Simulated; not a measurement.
# What other settings do to the phonons of CaI2 monolayer (1T)

Aim: a phonon run on CaI2 monolayer (1T) at the usual settings, then tests of other inputs against it.

Method: DFT LDA, scalar-relativistic, plane waves, PAW.

### Step 1. The structure

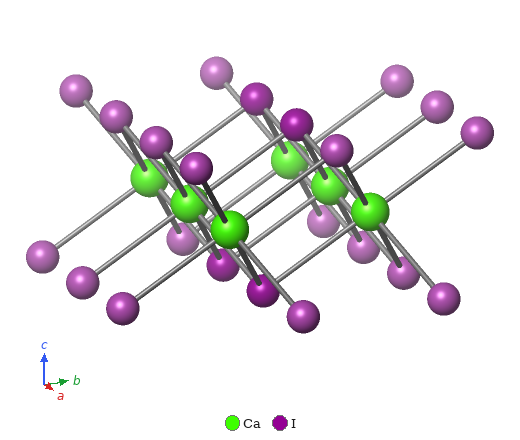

The cell as given, slightly off an axis (calcium green, iodine purple). 2×1×1 cells are drawn. Some periodic images of atoms are drawn too.

The cell holds 3 atoms: 1 Ca and 2 I. Cell: a = 4.346 Å, b = 4.346 Å, c = 30.400 Å, α = 90.0°, β = 90.0°, γ = 120.0°. Vacuum lies along c.

### Step 2. Zone-centre response

The cell comes from relaxations at this level that are not shown. The zone centre comes first: it holds the modes that light can see, as far as symmetry allows. The response to a homogeneous field gives the Born charges and the dielectric tensor, and its change with displacement the Raman tensors.

Contents of input.yaml:

```yaml
crystal:
  lattice:
    - [4.3461199407, 0.0, 0.0]
    - [-2.1730599703, 3.7638502765, 0.0]
    - [0.0, 0.0, 30.4]
  atoms:
    - { symbol: Ca, position: [0.0, 0.0, 0.3289473684] }
    - { symbol: I, position: [0.3333333333, 0.6666666667, 0.3866146133] }
    - { symbol: I, position: [0.6666666667, 0.3333333333, 0.2712801236] }
  periodic: [true, true, false]
kpoints:
  mp_grid: { grid: [6, 6, 1] }
hamiltonian:
  xc: lda
scf:
  occupations: { method: fixed }
output:
  eigenvalues: true
phonons:
  method: dfpt
  dielectric: true
  raman: true
```

Launch:

```bash
dft run input.yaml --threads 8 --pin off --max-ram 14336MiB --backend cpu --events-out ev --progress --plain --runs-dir out
```

Numbers of over 12 decimals in the logs are rounded to 6 here.

The log of the run:

```text
Warning: phonons.dielectric: true without phonons.rigid_motions: the static dielectric tensor ε⁰ will be withheld (ε∞, Z* and the rows of modes are given); for a crystal or a slab, whose only rigid motions are the translations, set phonons.rigid_motions: translations
Warning: crystal.symmetry: narrowed to the stabiliser of the run's FFT grids — unitary ops 12 → 6. A phonons.method: dfpt run fills in the rows of the dynamical matrix that it does not solve by its symmetry operations, which is exact only for operations that map its FFT grids onto themselves: filled in by any other, the frequencies could depend on the order in which like atoms are typed, or, by more than the grids' own error, on where the crystal sits among the grids' points. Excluded: 6 operations. The run can therefore solve more perturbations, solve them on more k-points, or both, and cost more. [rest of the remark cut]
Engine: dft, aarch64-unknown-linux-gnu
Pseudopotentials: kind: paw
Pseudopotential: Ca, paw, valence charge 10, recommended cutoff 420 eV (normal), Ca.paw
Pseudopotential: I, paw, valence charge 17, recommended cutoff 420 eV (normal), I.paw
Functional definition: SPW92
  exchange = slater_x
  correlation = pw_c
Crystal: 3 atoms, lattice volume = 497.288 Å³
Basis set: ecut = 420 eV, 9779 PW (Γ), exchange–correlation on 60×60×432 points (8 copies of the dense FFT grid, shifted against one another)
Bands: 27, of which v1, the nominal top of the filled ones, is band 22 counted from 1 (21 counted from 0)
Symmetry: 12 space group operations
k-points: 13 of 36 (irreducible under 2 space group operations, time reversal used)
Non-local potential: Ca, projectors of the file, l = 0: 3, l = 1: 2, l = 2: 2
Non-local potential: I, projectors of the file, l = 0: 2, l = 1: 2, l = 2: 2, l = 3: 2
PAW form: soft (Blöchl's): semilocal exchange-correlation on the pseudo side does not see the compensation charge
PAW frozen core: Ca, regenerated for the run's functional, and the local potential with it (the file was generated under x = pbe(κ = 0.804, μ = 0.219515), c = pbe(β = 0.066725))
PAW frozen core: I, regenerated for the run's functional, and the local potential with it (the file was generated under x = pbe(κ = 0.804, μ = 0.219515), c = pbe(β = 0.066725))
PAW one-centre angular grid: Ca, 110 points (default); XC on 64 Gauss nodes
PAW one-centre angular grid: I, 590 points (default); XC on 64 Gauss nodes
Initial density: superposition of atomic densities (neutral atoms: chi_scale 0, normalization atom), corrected by the library's trained network
Initial wavefunctions: pseudopotential atomic-orbital guess
Functional: x = slater, c = lda
SCF iter   1: F=—  HF=-16489.149575 eV  |F-HF|=—  |Δ(HF+E_count)|=         —  Δρ=2.06e-3  dr2=1.10e-2  ethr=1.77e-3  ⟨swp⟩=11.8  Hψ=2443  notcnv=0  defer=33
preconditioner: auto → Resta (q_TF=auto, 1.821 Å⁻¹)  ε∞=1.5  [insulator: Δε(μ)=3.523 eV  Ē_g=9.311 eV  n_scr=58 (ndim 8)  ℏωp=6.7 eV  f_vac=0.758  ε∞_Penn≈1.5  vacuum switching on, ρ_ref=6.3e-3 e/Å³]
SCF iter   2: F=—  HF=-16489.148068 eV  |F-HF|=—  |Δ(HF+E_count)|=   1.51e-3  Δρ=1.05e-3  dr2=2.39e-3  ethr=2.51e-5  ⟨swp⟩=5.8  Hψ=797  notcnv=0  defer=39
SCF iter   3: F=—  HF=-16489.148429 eV  |F-HF|=—  |Δ(HF+E_count)|=   3.61e-4  Δρ=2.00e-4  dr2=4.32e-4  ethr=5.44e-6  ⟨swp⟩=4.5  Hψ=628  notcnv=0  defer=38
SCF iter   4: F=—  HF=-16489.148361 eV  |F-HF|=—  |Δ(HF+E_count)|=   6.85e-5  Δρ=5.78e-5  dr2=4.28e-5  ethr=9.82e-7  ⟨swp⟩=4.0  Hψ=807  notcnv=0  defer=38
SCF iter   5: F=—  HF=-16489.148347 eV  |F-HF|=—  |Δ(HF+E_count)|=   1.31e-5  Δρ=1.67e-5  dr2=4.05e-6  ethr=9.72e-8  ⟨swp⟩=4.0  Hψ=758  notcnv=0  defer=38
SCF iter   6: F=—  HF=-16489.148485 eV  |F-HF|=—  |Δ(HF+E_count)|=   1.38e-4  Δρ=5.44e-6  dr2=3.76e-7  ethr=9.20e-9  ⟨swp⟩=3.3  Hψ=504  notcnv=0  defer=38
SCF iter   7: F=—  HF=-16489.148485 eV  |F-HF|=—  |Δ(HF+E_count)|=   2.89e-8  Δρ=1.04e-6  dr2=4.95e-9  ethr=8.55e-10  ⟨swp⟩=3.9  Hψ=746  notcnv=0  defer=38
SCF iter   8: F=—  HF=-16489.148485 eV  |F-HF|=—  |Δ(HF+E_count)|=   2.65e-8  Δρ=2.91e-7  dr2=7.47e-10  ethr=1.12e-11  ⟨swp⟩=3.8  Hψ=781  notcnv=0  defer=38
SCF iter   9: F=-16489.148485 eV  HF=-16489.148485 eV  |F-HF|=3.64e-11  |Δ(HF+E_count)|=   2.44e-9  Δρ=3.18e-8  dr2=6.71e-12  ethr=1.00e-12  ⟨swp⟩=29.9  Hψ=4443  notcnv=0
SCF 1 converged in 9 iterations: F = -16489.148485 eV  dr2 = 6.71e-12
  greatest PAW one-centre occupation: 1.000 electrons in one spin orbital (limit 2), on the I atom at site 2 (counted from 0), in its partial waves of l = 2
DFPT response loops at Γ: preconditioner auto → none (the input reference at scf.mixing.eps_inf says where Resta's filter doesn't serve); β = 0.50; Broyden in place of MSR1
── the response to a field inside a basis, on 8×8×1 k-points: an SCF that follows is theirs, and a resumed run solves both again ──
Bands: 23, of which v1, the nominal top of the filled ones, is band 22 counted from 1 (21 counted from 0)
k-points: 20 of 64 (irreducible under 2 space group operations, time reversal used)
Initial density: handed on by an earlier stage of this run
Initial wavefunctions: pseudopotential atomic-orbital guess (no wavefunctions were taken with the density)
Eigensolver: Dense (20 Hₖ)
SCF iter   1: F=—  HF=-16489.142580 eV  |F-HF|=—  |Δ(HF+E_count)|=         —  Δρ=3.36e-5  dr2=1.43e-6  ethr=1.00e-1
preconditioner: auto → Resta (q_TF=auto, 1.821 Å⁻¹)  ε∞=1.7  [insulator: Δε(μ)=3.602 eV  Ē_g=7.785 eV  n_scr=58 (ndim 8)  ℏωp=6.7 eV  f_vac=0.757  ε∞_Penn≈1.7  vacuum switching on, ρ_ref=4.4e-3 e/Å³]
SCF iter   2: F=—  HF=-16489.142581 eV  |F-HF|=—  |Δ(HF+E_count)|=   1.16e-6  Δρ=1.69e-5  dr2=3.63e-7  ethr=3.25e-9
SCF iter   3: F=—  HF=-16489.142582 eV  |F-HF|=—  |Δ(HF+E_count)|=   4.85e-7  Δρ=1.76e-6  dr2=4.36e-8  ethr=8.25e-10
SCF iter   4: F=—  HF=-16489.142582 eV  |F-HF|=—  |Δ(HF+E_count)|=   3.78e-9  Δρ=4.66e-7  dr2=1.14e-9  ethr=9.91e-11
SCF iter   5: F=-16489.142582 eV  HF=-16489.142582 eV  |F-HF|=1.71e-10  |Δ(HF+E_count)|=   1.67e-9  Δρ=1.22e-7  dr2=5.67e-11  ethr=2.59e-12
SCF 1 converged in 5 iterations: F = -16489.142582 eV  dr2 = 5.67e-11
  greatest PAW one-centre occupation: 1.000 electrons in one spin orbital (limit 2), on the I atom at site 1 (counted from 0), in its partial waves of l = 2
DFPT response loops at Γ: mixed as the last ones told, above
DFPT response loops at Γ: mixed as the last ones told, above
SCF converged after 9 iterations
Free energy (F): -16489.148485 eV
Harris-Foulkes:  -16489.148485 eV  (|F-HF|=3.64e-11)
Internal energy: -16489.148485 eV  (E = F + TS)
E sigma→0 (E₀):  -16489.148485 eV
Fermi energy:    -6.735800 eV
--- Per-component energies (eV) ---
  E_band       = -1420.968602
  E_kinetic    = 658.320456
  E_local      = -66167.947033  (includes V_loc(G=0)·N_el)
  E_nonlocal   = -103.547795
  E_hartree    = 32763.845737
  E_xc         = -390.544279
  E_vxc        = -428.304725  (∫ρ·V_xc dr)
  E_paw        = -10137.229438  (= ΣΔE_a)
  E_vpaw       = -907.181070  (= ΣTr[D̂ρ^β])
  E_aug_tail   = 0.000100  (compensation charges beyond the density's cutoff)
  E_ewald      = 26886.108172
  E_core_change = 1.845596  (= ΣΔE_core)
  E_smearing   = -0.000000  (= −TS)
  E_closure    = -0.000000  (closes the sum)
  Σ components = -16489.148485   (vs F -16489.148485, Δ=0.00e0)
--- Band table (eV; the first three rows and the last of 13) ---
  k-point 0: bands = [... 18 lower, -7.4782, -7.2937, -6.7358, -6.7358, -2.3264, -2.2470, -2.2470, -1.8818, ... 1 higher]
  k-point 1: bands = [... 18 lower, -7.5085, -7.4662, -7.1039, -6.9391, -2.5679, -1.9365, -1.9250, -1.5079, ... 1 higher]
  k-point 2: bands = [... 18 lower, -8.0430, -7.5608, -7.3102, -7.2945, -3.0161, -1.5360, -1.3868, -1.0017, ... 1 higher]
  k-point 12: bands = [... 18 lower, -8.0054, -7.8022, -7.7122, -7.4865, -2.6447, -1.7023, -1.2271, -0.8783, ... 1 higher]
--- Phonons (Γ-DFPT): 6 representative perturbations + reference, on 13 of 36 k-points (Σ response iterations 27) ---
  ASR residual: 8.247e-5 → 0.000e0 eV/Å²; symmetrization residual: 7.804e-5 eV/Å²
  The last average, over the group as it would stand without the narrowing to the FFT grids, took up to 6.238e-6 eV/Å² of the zone centre's force constants
  ASR residual per site (eV/Å²): 8.25e-5 1.43e-5 2.57e-5
  Γ frequencies (cm⁻¹): 0.00 0.00 0.00 71.47 71.47 92.07 166.95 166.95 234.79
  ε∞ (high-frequency dielectric tensor):
        1.707116     0.000000     0.000000
        0.000000     1.707116    -0.000000
        0.000000    -0.000000     1.170256
  α∞ (the layer's polarisability for a field applied outside it; Å, Gaussian; ε∞ is over the cell's 30.400 Å):
        1.710624     0.000000     0.000000
        0.000000     1.710624    -0.000000
        0.000000    -0.000000     0.411875
  ε⁰ (static dielectric tensor): not given — the deck does not say what the cell's rigid motions are, and on a molecule in a box or a wire the rigid rotations would enter the sum over the modes at Γ. For a crystal or a slab, whose only rigid motions are the translations, set phonons.rigid_motions: translations.
  Born effective charges Z* (e; rows j = field, columns β = displacement):
    site 0:
         2.42151    0.00000    0.00000
         0.00000    2.42151   -0.00000
        -0.00000   -0.00000    0.41182
    site 1:
        -1.21075   -0.00000   -0.00000
        -0.00000   -1.21075    0.00000
         0.00000    0.00000   -0.20591
    site 2:
        -1.21075   -0.00000   -0.00000
        -0.00000   -1.21075    0.00000
         0.00000    0.00000   -0.20591
  Z* charge neutrality: 1.513e-3 e pre-enforcement
  solved inside a basis spanned on kpoints, on 8×8×1 k-points: ε∞ is read to err by 2.9e-3, Z* by 1.8e-2 e (field_mesh: kpoints solves on kpoints); Z* is corrected for what the basis lacks
  Raman tensors (in the event stream and the table raman_tensors.tsv): an entry may err by 2.5e-1 Å², one of the second-order susceptibility by 4.3e-21 pm/V (basis, points and sum rule); their sum over the sites missed zero by 2.220e-16 Å² ahead of its enforcement
  optical modes at Γ without the LO–TO term, one row a degenerate level:
      ω (cm⁻¹)  modes    IR ((D/Å)²/amu)  static Raman (Å⁴/amu)  depolarisation
         71.47      2             0.0000                 1.3763           0.750
         92.07      1             0.0000                 1.3111           0.009
        166.95      2             7.8168                 0.0000               —
        234.79      1             0.1130                 0.0000               —
```

It took 2.4 min on 8 threads of Arm Neoverse V2, shared host; peak memory 2.5 GiB; 17 min of CPU time.

This step gave:

```yaml
gap_on_the_k_mesh: 3.544 eV
sum_rule_residual_before_enforcement: 8.25e-5 eV/Å²
miss_of_the_charge_sum_rule: 0.001513 e
estimated_error_of_the_dielectric_tensor: 0.002870
estimated_error_of_the_born_charges: 0.01847 e
point_group: -3m
area_per_atom: 5.453 Å²
highest_optical_mode_at_the_zone_centre_no_lo_to_term: 234.8 cm⁻¹
lowest_optical_zone_centre_mode: 71.47 cm⁻¹
largest_born_charge_third_of_the_trace: 1.752 e
```

Without the LO-TO term. Patterns of degenerate modes are one choice out of their space. The modes at Γ (shares of kinetic energy by element, %):

```csv
mode,frequency (cm⁻¹),symmetry,Ca %,I %
1,0.0,acoustic,14,86
2,0.0,acoustic,14,86
3,0.0,acoustic,14,86
4,71.5,Eg,0,100
5,71.5,Eg,0,100
6,92.1,A1g,0,100
7,166.9,Eu,86,14
8,166.9,Eu,86,14
9,234.8,A2u,86,14
```

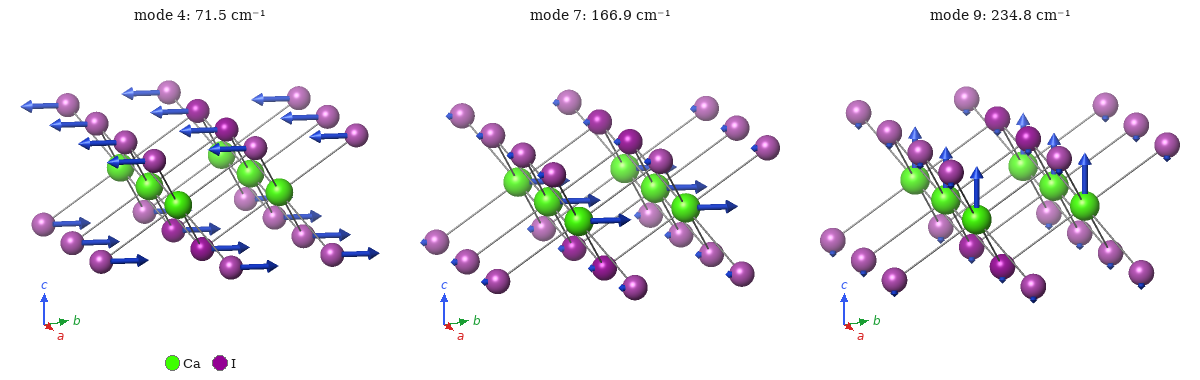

Displacement patterns of modes 4, 7 and 9 at Γ; arrows are exaggerated. 2×1×1 cells are drawn. Some periodic images of atoms are drawn too.

Before it was imposed, the acoustic sum rule was missed by 8.2e-5 eV/Å² and the charge sum rule by 0.0015 e. Small misses are needed for a sound result but don't prove that mesh and cutoff are converged. The lowest optical mode is real, 71.5 cm⁻¹.

### Step 3. The dispersion

Stability and thermal properties need the whole zone. Linear response on a 3×3×1 q mesh gives force constants as far as a supercell of that size would, and the tensors from the zone-centre run are typed in so that the long-range dipole term is interpolated apart.

input.yaml, the sections that differ from step 2:

```yaml
phonons:
  method: dfpt
  qmesh: [3, 3, 1]
  temperatures: { t_max: 1000, t_step: 50 }
  qpath:
    path:
      - [0.0, 0.0, 0.0]
      - [0.5, 0.0, 0.0]
      - [0.33333333, 0.33333333, 0.0]
      - [0.0, 0.0, 0.0]
    npoints: 10
  isolated: true
  non_analytic_term:
    high_frequency_dielectric_tensor: [[1.7071, 0.0, 0.0], [0.0, 1.7071, 0.0], [0.0, 0.0, 1.1703]]
    born_effective_charges:
      - { species: Ca, tensor: [[2.4215, 0.0, 0.0], [0.0, 2.4215, 0.0], [0.0, 0.0, 0.4118]] }
      - { species: I, tensor: [[-1.2108, 0.0, 0.0], [0.0, -1.2108, 0.0], [0.0, 0.0, -0.2059]] }
      - { species: I, tensor: [[-1.2108, 0.0, 0.0], [0.0, -1.2108, 0.0], [0.0, 0.0, -0.2059]] }
    source: "zone-centre run at this cell"
# crystal, kpoints, hamiltonian, scf, output: as in step 2
```

The log of the run:

```text
Warning: phonons: the dynamical matrix that this run interpolates holds no multipole term above the dipole-dipole one, and a site of this crystal is no centre of inversion, so its interpolated transverse optical and acoustic branches and sound speeds can stay off near Gamma, and the density of states and the thermodynamics with them. What a run solves at a wave vector of phonons.qpoints, Gamma apart, where the deck admits one, is free of this, and under fd what a larger phonons.supercell samples
[...]
Crystal: 3 atoms, lattice volume = 497.288 Å³
Basis set: ecut = 420 eV, 9779 PW (Γ), exchange–correlation on 60×60×432 points (8 copies of the dense FFT grid, shifted against one another)
Bands: 27, of which v1, the nominal top of the filled ones, is band 22 counted from 1 (21 counted from 0)
Symmetry: 12 space group operations
k-points: 7 of 36 (irreducible under 6 space group operations, time reversal used)
[...]
SCF iter   1: F=—  HF=-16489.149807 eV  |F-HF|=—  |Δ(HF+E_count)|=         —  Δρ=2.06e-3  dr2=1.11e-2  ethr=1.77e-3  ⟨swp⟩=11.3  Hψ=1242  notcnv=0  defer=17
[...]
SCF iter  10: F=-16489.148485 eV  HF=-16489.148485 eV  |F-HF|=1.09e-11  |Δ(HF+E_count)|=  3.38e-10  Δρ=7.55e-9  dr2=3.08e-13  ethr=1.00e-12  ⟨swp⟩=32.0  Hψ=2060  notcnv=0
SCF 1 converged in 10 iterations: F = -16489.148485 eV  dr2 = 3.08e-13
[...]
NSCF: frozen V_eff on 7 k-points
[...]
DFPT response loops at q = (0, 0, 0) (fractional): preconditioner auto → none (the input reference at scf.mixing.eps_inf says where Resta's filter doesn't serve); β = 0.50; Broyden in place of MSR1
[...]
SCF converged after 10 iterations
Free energy (F): -16489.148485 eV
[...]
Internal energy: -16489.148485 eV  (E = F + TS)
E sigma→0 (E₀):  -16489.148485 eV
Fermi energy:    -6.735801 eV
[...]
--- Band table (eV; the first three rows and the last of 7) ---
  k-point 0: bands = [... 18 lower, -7.4782, -7.2937, -6.7358, -6.7358, -2.3264, -2.2470, -2.2470, -1.8818, ... 1 higher]
  k-point 1: bands = [... 18 lower, -7.5085, -7.4662, -7.1039, -6.9391, -2.5679, -1.9365, -1.9250, -1.5079, ... 1 higher]
  k-point 2: bands = [... 18 lower, -8.0430, -7.5608, -7.3102, -7.2945, -3.0161, -1.5360, -1.3868, -1.0017, ... 1 higher]
  k-point 6: bands = [... 18 lower, -8.6311, -8.0226, -7.6452, -7.6452, -1.9168, -1.7332, -1.7332, -0.6901, ... 1 higher]
--- Phonons (Γ-DFPT): 6 representative perturbations + reference (Σ response iterations 25) ---
  ASR residual: 4.063e-5 → 0.000e0 eV/Å²; symmetrization residual: 2.982e-5 eV/Å²
[...]
ASR residual per site (eV/Å²): 4.06e-5 2.80e-5 2.54e-5
  Γ frequencies (cm⁻¹): 0.00 0.00 0.00 71.47 71.47 92.07 166.95 166.95 234.79
--- Phonons (arbitrary-q DFPT): 3 irreducible q on the 3×3×1 mesh ---
  q = [0.0000, 0.0000, 0.0000] (star 1, of the zone-centre solve; hermiticity 8.50e-6, symmetrization 8.49e-11, taken by the last average 1.54e-6): -0.00 0.00 0.00 71.47 71.47 92.07 166.95 166.95 234.79
  q = [0.0000, 0.3333, 0.0000] (star 6, 9 solved perturbations on 21 of 36 k-point pairs; hermiticity 1.15e-5, symmetrization 5.92e-10, taken by the last average 1.72e-6): 27.14 38.49 59.69 71.11 83.07 89.91 168.54 178.04 219.87
  q = [0.3333, 0.3333, 0.0000] (star 2, 6 solved perturbations in 93 linear systems a pass and spin channel, the states on 21 of 36 k-point pairs; hermiticity 1.57e-5, symmetrization 1.21e-6, taken by the last average 2.64e-6): 36.60 64.04 64.04 76.53 76.53 87.52 165.45 195.69 195.69
  sum rule: each row above includes the acoustic sum rule's correction from the zone centre's row sums; it moved no ω² by more than (0.53 cm⁻¹)²
  mesh force constants: q→R imaginary residual 0.00e0; ASR residual 4.063e-5 → 0.000e0 eV/Å²; symmetrization residual 3.553e-15 eV/Å²
  interpolated dispersion: 31 rows × 9 modes
  density of states and harmonic sums: on the 18×18×1 q-mesh, interpolated from the force constants of a 3×3×1 supercell (with the dipole–dipole term of supplied tensors)
  largest difference from the sums on the solved wave vectors: F 1.10e-1 eV, S 1.37e-4 and C_V 2.63e-5 eV/K
  zero-point energy: 0.057896 eV/cell   skipped modes (ω ≤ 0): 4, of them read as no rigid motion or as one in doubt: 1 (1.852e-2 modes/cell left out, lowest -0.66 cm⁻¹)   left out of the sums: 3.09e-3 of the cell's modes: C_V's classical limit lies that fraction below 3 k_B per atom; for a crystal, a wire or a layer, F and S can be off by more, and a phonons.interpolated_qmesh denser along its periods is the remedy for the sampling
```

Run time: 71 s. Hardware: 8 threads; peak memory 1.7 GiB; 8.7 min of CPU time.

This step gave:

| Quantity | Value |
| --- | --- |
| sum-rule residual before enforcement | 4.06e-5 eV/Å² |
| lowest frequency on the path | -0.8526 cm⁻¹ |
| highest frequency on the path or at a solved wavevector | 234.8 cm⁻¹ |
| lowest mode on the q mesh (acoustic modes at Γ apart) | 27.14 cm⁻¹ |

Frequencies (cm⁻¹) solved at each irreducible wavevector; negative means imaginary. Frequencies by wavevector, by row:

```csv
q in reciprocal lattice units,star,mode 1,mode 2,mode 3,mode 4,mode 5,mode 6,mode 7,mode 8,mode 9
0 0 0,1,0,0,0,71.5,71.5,92.1,166.9,166.9,234.8
0 0.3333 0,6,27.1,38.5,59.7,71.1,83.1,89.9,168.5,178,219.9
0.3333 0.3333 0,2,36.6,64,64,76.5,76.5,87.5,165.4,195.7,195.7
```

Symmetry leaves 3 wavevectors to solve. The lowest mode among them, the acoustic zeros apart, lies at q = (0, 0.333, 0) and is real, 27.1 cm⁻¹.

(Part 1 of 2 ends here.)

[Logs are printed without paths, hosts, clocks, repeated set-up lines and the standing remarks that a program may print on its own settings, such as how far it seeks lower states.]

[Hosts, paths, dates, database ids (printed as entryN), source tags and the programs' standing remarks are cut or masked in the printed files.]
